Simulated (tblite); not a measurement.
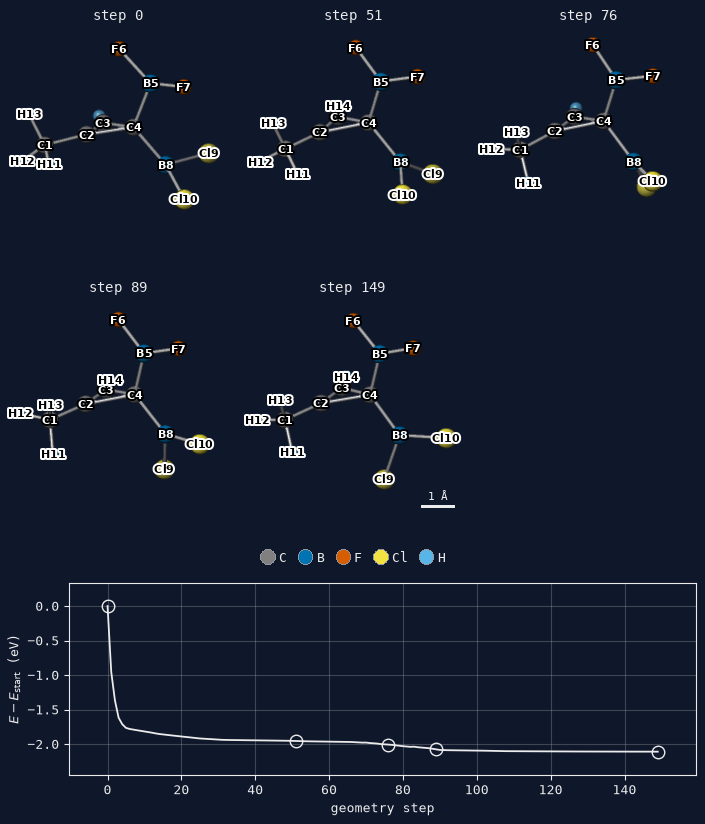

Frames of a relaxation of C₄H₄B₂Cl₂F₂, marked on the history of the run. A ball-and-stick model, seen at a tilt.

Method: GFN2-xTB geometry optimisation, gas phase in tblite. 

> Describe the path.

The energy falls by 2.109 eV in 149 geometry steps. The largest move after the best rigid fit is that of Cl9, 2.57 Å. Largest moves by element: Cl 2.57 Å, H 0.95 Å, F 0.38 Å, B 0.31 Å, C 0.30 Å. Near-neighbour distances that change, for instance: B8–Cl10 1.867 → 1.714 Å, B8–Cl9 1.872 → 1.732 Å, B5–F7 1.454 → 1.318 Å, B5–F6 1.454 → 1.325 Å. Among the angles between lasting bonds that change: C1–C2–C4 154.7° → 135.9°, C1–C2–C3 140.9° → 158.5°, C4–C3–H14 147.2° → 137.3°. Among other motions, torsion angles change about C1–C2 by about 35°. Cost: 4.6 s on 1 thread of Intel(R) Xeon(R) Processor @ 2.50GHz, with other jobs on the host. From step 0 to 51: Cl9 moves most (0.74 Å), energy −1.955 eV. From step 51 to 76: Cl9 moves most (0.74 Å), energy −0.051 eV. From step 76 to 89: Cl10 moves most (0.64 Å), energy −0.068 eV. From step 89 to 149: Cl9 moves most (0.64 Å), energy −0.035 eV.
